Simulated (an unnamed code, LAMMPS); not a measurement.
# Molecular dynamics of glassy 57SiO2-36ZnO-7P2O5 (mol %) (128 atoms), part 3 of 3

Wanted: a short trajectory of glassy 57SiO2-36ZnO-7P2O5 (mol %) (128 atoms) with its pair distributions.

unnamed code; Kohn-Sham DFT, LDA, PAW (set soft_2), plane waves.

The cell: 25 Si, 16 Zn, 6 P and 81 O. The quench rate of 25 K/ps is many orders above laboratory rates. The starting topology of bonds comes from the classical model. Sampling is at Γ alone, for a cell whose shortest periodic width is 12 Å.

So far, density (g/cm³): step 4 (local order late in the run) 2.98.

## Step 5: Single point at the last frame (continued)

States in the cell by windows of 1 eV, zero at the Fermi level; the larger projections on atomic orbitals stand beside the total:

| from (eV) | to (eV) | total | O p | Zn d | Si p | O s |
| --- | --- | --- | --- | --- | --- | --- |
| -18 | -17 | 42.8 | 0.6 | 0.3 | 5.3 | 33.8 |
| -17 | -16 | 18.9 | 0.3 | 0.2 | 2.1 | 15.1 |
| -16 | -12 | 0.0 | 0.0 | 0.0 | 0.0 | 0.0 |
| -12 | -11 | 0.1 | 0.1 | 0.0 | 0.0 | 0.0 |
| -11 | -10 | 6.5 | 3.9 | 0.0 | 0.3 | 0.7 |
| -10 | -9 | 16.4 | 10.5 | 0.3 | 0.7 | 1.1 |
| -9 | -8 | 17.0 | 11.3 | 0.6 | 1.1 | 0.8 |
| -8 | -7 | 30.2 | 19.3 | 3.7 | 2.2 | 1.1 |
| -7 | -6 | 63.3 | 36.5 | 16.4 | 5.8 | 1.1 |
| -6 | -5 | 95.5 | 32.9 | 55.6 | 3.5 | 1.0 |
| -5 | -4 | 95.5 | 38.8 | 47.5 | 2.7 | 2.5 |
| -4 | -3 | 88.0 | 63.3 | 14.9 | 3.3 | 2.6 |
| -3 | -2 | 91.8 | 75.4 | 9.5 | 2.2 | 1.7 |
| -2 | -1 | 91.8 | 80.2 | 6.9 | 1.4 | 1.1 |
| -1 | 0 | 47.7 | 42.7 | 3.0 | 0.6 | 0.4 |
| 0 | 1 | 2.1 | 1.9 | 0.1 | 0.0 | 0.0 |
| 1 | 2 | 0.0 | 0.0 | 0.0 | 0.0 | 0.0 |
| 2 | 3 | 1.5 | 0.1 | 0.0 | 0.0 | 0.3 |
| 3 | 4 | 3.9 | 0.6 | 0.1 | 0.2 | 0.6 |
| 4 | 5 | 11.9 | 1.7 | 0.1 | 0.9 | 1.6 |

With fixed occupations the program's Fermi level is the highest filled level; weight inside the gap is the broadening of levels at its edges.

Between -23 and -18 eV lie 100 more states.

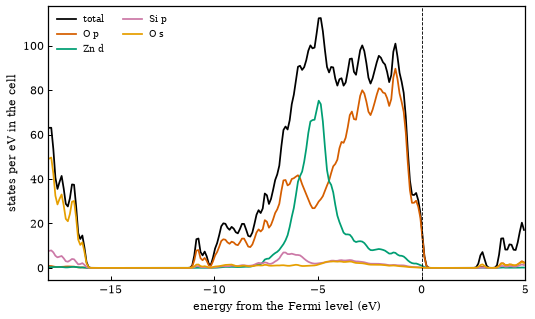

Total and projected density of states, with the broadening of the input.

The levels nearest the highest filled one (over half full), pooled over k-points and spins:

| level less the highest filled one (eV) | occupation |
| --- | --- |
| -0.301 | 2 |
| -0.242 | 2 |
| -0.236 | 2 |
| -0.107 | 2 |
| -0.064 | 2 |
| 0 | 2 |
| 2.92 | 0 |
| 3.87 | 0 |
| 3.90 | 0 |
| 4.20 | 0 |
| 4.37 | 0 |
| 4.63 | 0 |

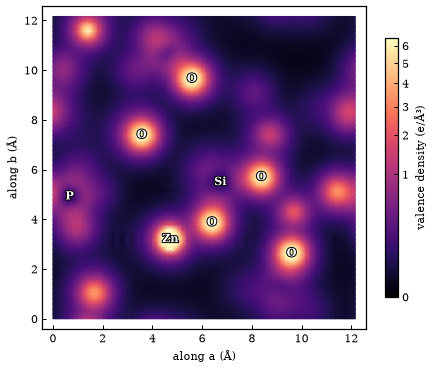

Valence density in the ab plane at fractional z = 0.074, with atoms of Si and Zn and P and O within 0.2 Å of it. It is the smooth field of the valence electrons, not physical close to the nuclei. The map starts off the cell's origin, so that atoms lie inside it. The colour scale is stretched toward low values.

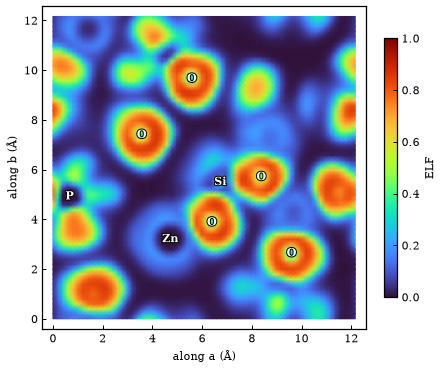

ELF in the ab plane at fractional z = 0.074, with atoms of Si and Zn and P and O within 0.2 Å of it. It is the smooth field of the valence electrons, not physical close to the nuclei. The map starts off the cell's origin, so that atoms lie inside it.

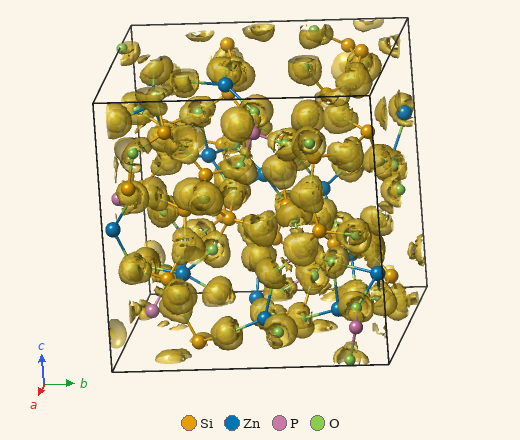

Surface of ELF = 0.8. Bonds to atoms that aren't drawn are left out.

Mean Löwdin charges: O -0.85, P +2.19, Si +1.68, Zn +1.50 e (they miss 1.3 % of the electrons, so they add up to more than the cell's charge).

A closer look about O79, which has 1 bonded neighbour where the commonest count for O is 2: 10 atoms, nearest first, numbered in the order of the input, with positions taken from that point.

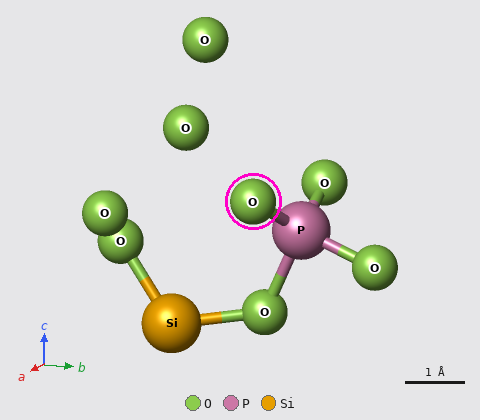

The atoms of the table, within 3.1 Å (arrows a, b, c point along x, y, z); some may hide others; the central atom is ringed.

| atom | x | y | z | distance (Å) | bonds | Löwdin charge (e) | Fx | Fy | Fz (eV/Å) |
| --- | --- | --- | --- | --- | --- | --- | --- | --- | --- |
| O79 | 0.00 | 0.00 | 0.00 | 0.00 | 1 | -0.83 | 2.21 | -1.10 | 2.02 |
| P46 | -1.16 | 0.43 | -0.70 | 1.43 | 4 | 2.18 | -1.54 | -1.41 | -2.21 |
| O121 | -1.03 | 1.82 | -1.22 | 2.42 | 2 | -0.76 | 0.45 | 4.91 | -0.87 |
| O65 | -1.23 | -0.27 | -2.19 | 2.53 | 2 | -0.75 | -0.10 | -0.30 | 0.92 |
| O86 | -2.55 | 0.31 | -0.16 | 2.57 | 2 | -0.90 | -1.87 | -1.01 | 1.26 |
| O85 | 1.70 | -2.04 | -0.02 | 2.65 | 2 | -0.74 | -1.63 | -1.73 | 0.43 |
| O52 | -0.65 | -2.67 | -1.03 | 2.94 | 2 | -0.76 | -0.20 | 1.09 | -1.24 |
| Si2 | -0.56 | -1.71 | -2.37 | 2.97 | 4 | 1.74 | -1.48 | -1.67 | -0.41 |
| O95 | -1.00 | -1.26 | 2.51 | 2.99 | 2 | -0.95 | 0.31 | 1.01 | 0.21 |
| O105 | 2.52 | -0.24 | 1.78 | 3.09 | 2 | -0.74 | 0.24 | -2.32 | -0.26 |

The column of bonds counts only the pairs O-Si within 2.16 Å, O-Zn within 2.50 Å, O-P within 2.02 Å; other neighbours, such as metal atoms beside each other in a compound, aren't counted, and periodic images can show an atom twice.

## Step 6: Outcome

```
mean temperature, second half                                : 532.5 K
temperature swing, second half                               : 12.19 K
slope of the conserved energy against time, by least squares : -0.0493 meV/atom/ps
free energy per atom                                         : -910.7159 eV/atom
pressure                                                     : -3.506 GPa
r.m.s. force component                                       : 1.128 eV/Å
gap (highest filled to lowest empty level)             : 2.917 eV
wall time of the 2 DFT runs                                  : 26 min
```

In words: Over the second half of 95 fs the temperature averages 533 K with swings of 12 K r.m.s. The conserved energy stays within 0.14 meV/atom, peak to peak. The mean temperature of 533 K lies well off the 400 K of the input: without a thermostat, the energy that the start releases heats the cell. The count of bonds goes from 189 in the first frame to 186 in the last, by one set of cutoffs: 3 pairs passed out of them and 0 came within. The run spans 0.10 ps, too short for its means to be equilibrium values. Counting bonds as in the table, 68 % of O atoms have 2, all P atoms have 4, all Si atoms have 4 and 75 % of Zn atoms have 4 bonded neighbours. Counting bonds to Si and P alone, not to Zn, 53 % of the oxygens join two of these atoms and 47 % one.

The highest filled and lowest empty levels differ by 2.92 eV (at Γ alone); a local or semilocal functional tends to put such gaps too low. In a disordered cell it changes from sample to sample, and tail or defect levels can set it.

**Limits.** The starting topology of bonds comes from the classical model; in DFT 3 of its 189 bonded pairs passed out of the cutoffs and 0 came within them. The stress is far from hydrostatic: its diagonal is -5.0, -1.5, -4.1 GPa, compression counted positive. The pressure of -3.5 GPa is that of one thermal frame at a volume set beforehand, without the kinetic term.

Wall times in the study that this comes from, which may hold more runs than are used here (Zn16Si25P6O81, 128 atoms), on shared hosts:

| program | run | level | k-mesh | cutoff | hardware | wall time |
| --- | --- | --- | --- | --- | --- | --- |
| unnamed code | dynamics of 95 steps | LDA | 1×1×1 | 420 eV | 4 threads of Arm Neoverse V2 | 25 min |
| unnamed code | SCF and DOS | LDA | 1×1×1 | 420 eV | 4 threads of Arm Neoverse V2 | 53 s |

[Logs are printed without paths, hosts, clocks, repeated set-up lines and the standing remarks that a program may print on its own settings, such as how far it seeks lower states.]

[Hosts, paths, dates, database ids (printed as entryN), source tags and the programs' standing remarks are cut or masked in the printed files.]
